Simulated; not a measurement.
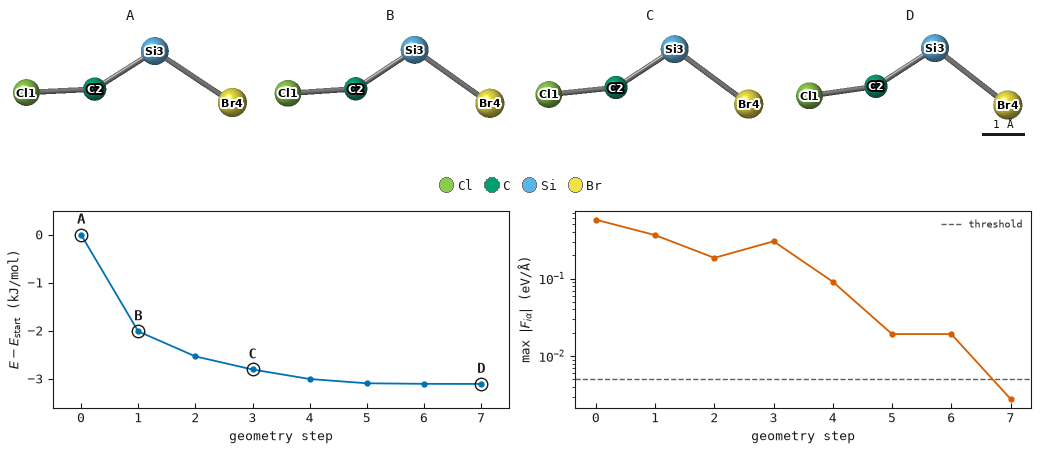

Frames of a relaxation of SiCBrCl, marked on the history of the run. A ball-and-stick model, seen face on.



These are results of an electronic-structure code, RKS PBE0-D4/def2-TZVP, not measurements. Settings: force threshold 0.005 eV/Å; at most 200 steps.

Describe the path.

After 7 geometry steps the energy has fallen by 3.11 kJ/mol. The largest force component goes from 0.57 to 0.0028 eV/Å. The atom that moves furthest after the best rigid fit is Br4 (0.13 Å). Largest moves by element: Br 0.13 Å, Cl 0.11 Å, C 0.07 Å, Si 0.07 Å. Near-neighbour distances that change, for instance: Cl1–C2 1.649 → 1.619 Å, C2–Si3 1.721 → 1.701 Å, Si3–Br4 2.250 → 2.234 Å. Among the angles between lasting bonds that change: C2–Si3–Br4 113.9° → 108.8°, Cl1–C2–Si3 150.5° → 155.1°. From step 0 to 1: Br4 moves most (0.06 Å), energy −2.01 kJ/mol. From step 1 to 3: Cl1 moves most (0.04 Å), energy −0.79 kJ/mol. From step 3 to 7: Cl1 moves most (0.03 Å), energy −0.30 kJ/mol.

```json
{"step": "0", "E − E(0), kJ/mol": "0.00", "largest force component, eV/Å": "0.5739"}
{"step": "1", "E − E(0), kJ/mol": "-2.01", "largest force component, eV/Å": "0.3631"}
{"step": "2", "E − E(0), kJ/mol": "-2.54", "largest force component, eV/Å": "0.1847"}
{"step": "3", "E − E(0), kJ/mol": "-2.81", "largest force component, eV/Å": "0.3021"}
{"step": "4", "E − E(0), kJ/mol": "-3.01", "largest force component, eV/Å": "0.0909"}
{"step": "5", "E − E(0), kJ/mol": "-3.10", "largest force component, eV/Å": "0.0192"}
{"step": "6", "E − E(0), kJ/mol": "-3.11", "largest force component, eV/Å": "0.0192"}
{"step": "7", "E − E(0), kJ/mol": "-3.11", "largest force component, eV/Å": "0.0028"}
```

Run time: a run of the PBE0-D4/def2-TZVP calculation behind this (4 atoms in its input) took 39 s of wall time on 2 threads of Intel Xeon Platinum 8259CL. The command was `dft run in.yaml --threads 2 --pin off --events-out ev --progress --plain --max-ram 4352MiB`. The host was shared, and the program was a development build.
